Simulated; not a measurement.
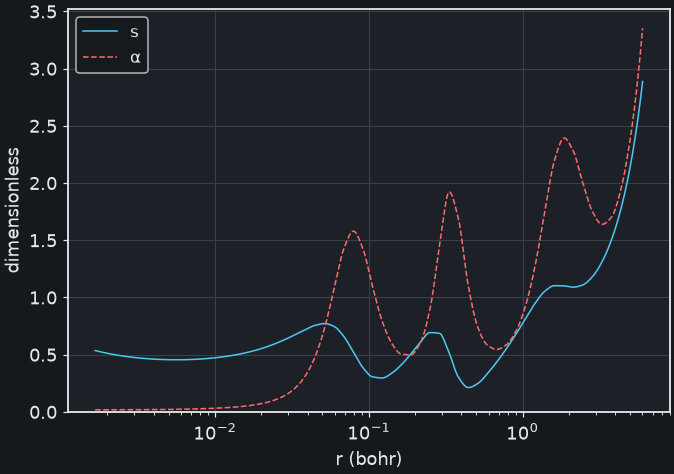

The neutral zinc atom; electrons: [Ar] 3d10 4s1 4p1. All numbers are computed, not measured: scalar-relativistic Kohn-Sham, PBEsol, spin-unpolarised, spherical densities, point nucleus (the in-house radial solver).

The plot shows the reduced density gradient s and the kinetic indicator α = (τ − τW)/τunif, the ingredients of GGAs and meta-GGAs.

Read the plot.

s starts near 0.54 at the inner end, has maxima between the shells at r = 0.051 bohr (0.77), 0.25 bohr (0.69) and 1.6 bohr (1.10), and grows in the tail, to 2.9 at 6.0 bohr. α peaks at r = 0.080 bohr (1.6), 0.33 bohr (1.9) and 1.9 bohr (2.4), where shells overlap, and is small where one s orbital dominates. In the tail α rises again, to 3.4 at the end, as it does where the highest occupied level has l > 0.

The run behind this took 0.13 s of wall time on one thread (processor not recorded).
